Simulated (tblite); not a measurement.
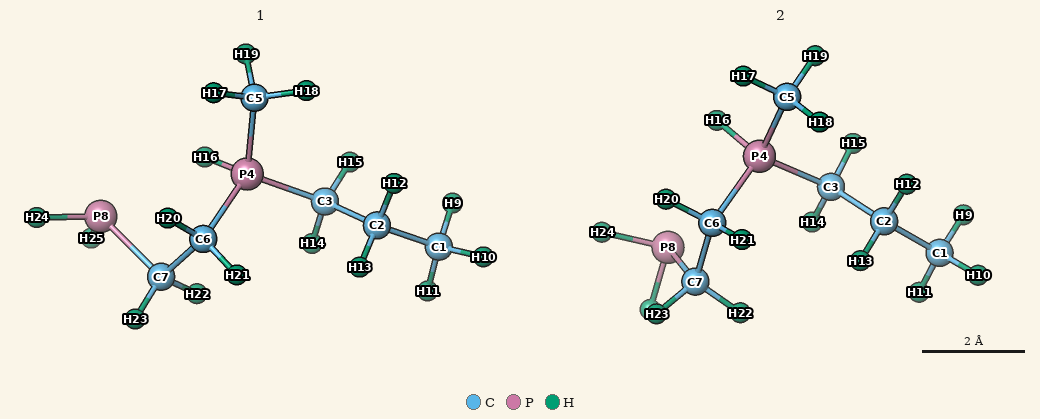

Two geometries of C₆H₁₇P₂ (charge +1), drawn at one scale. One is the start of a relaxation, the other its converged end. A ball-and-stick model, seen at a tilt.

All numbers below come from GFN2-xTB geometry optimisation, gas phase (tblite). 

**Which geometry has the lower energy?**

Structure 2 is the relaxed one. The largest move after the best rigid fit is that of H25, 1.61 Å. By element the largest moves are H 1.61 Å, P 1.30 Å, C 0.49 Å. Some distances before and after: P8–H25 1.456 → 1.389 Å, P4–P8 3.155 → 3.092 Å, P8–H24 1.435 → 1.394 Å, C1–H10 1.127 → 1.086 Å. Bond angles that change, for instance: H24–P8–H25 109.0° → 93.3°, C7–P8–H24 110.6° → 96.1°, C7–P8–H25 107.5° → 95.9°. Groups turn about P4–C6 by about 40°, P4–C5 by about 35°. The energy falls by 1.221 eV in 237 geometry steps. The run took 2 s on 1 thread of Intel(R) Xeon(R) 6975P-C, on a shared host.
